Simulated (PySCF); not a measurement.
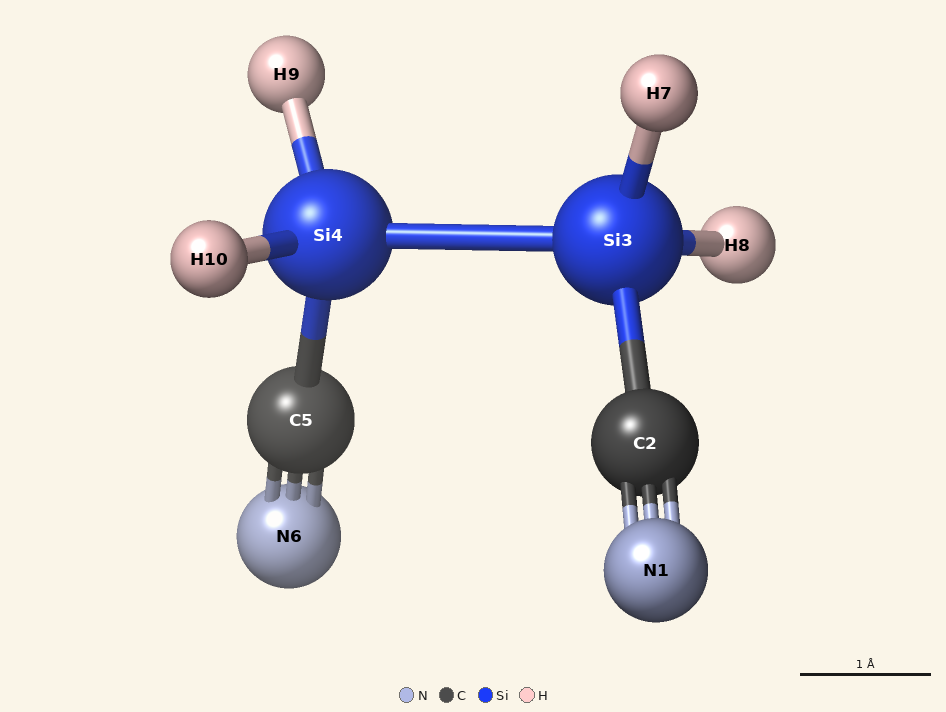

The view is orthographic, and the bar gives the scale. Computed geometry: PBE0-D3(BJ)/def2-SVP optimisation. No frequency run is at hand to confirm it as a minimum.

Give an XYZ file in the frame of the picture: x to the right, y up, z towards the viewer, origin at the mean of the atomic positions.

```xyz
10
C2H4N2Si2
N    1.42  -2.00   1.94
C    1.33  -1.02   1.34
Si   1.12   0.55   0.38
Si  -1.12   0.60  -0.30
C   -1.33  -0.84  -1.46
N   -1.43  -1.74  -2.18
H    1.44   1.69   1.28
H    2.05   0.52  -0.79
H   -1.44   1.84  -1.06
H   -2.04   0.41   0.85
```

Time and hardware: a run of the PBE0-D3(BJ)/def2-SVP geometry optimisation behind this took 78 s on one thread of Arm Neoverse V1. Shared host.
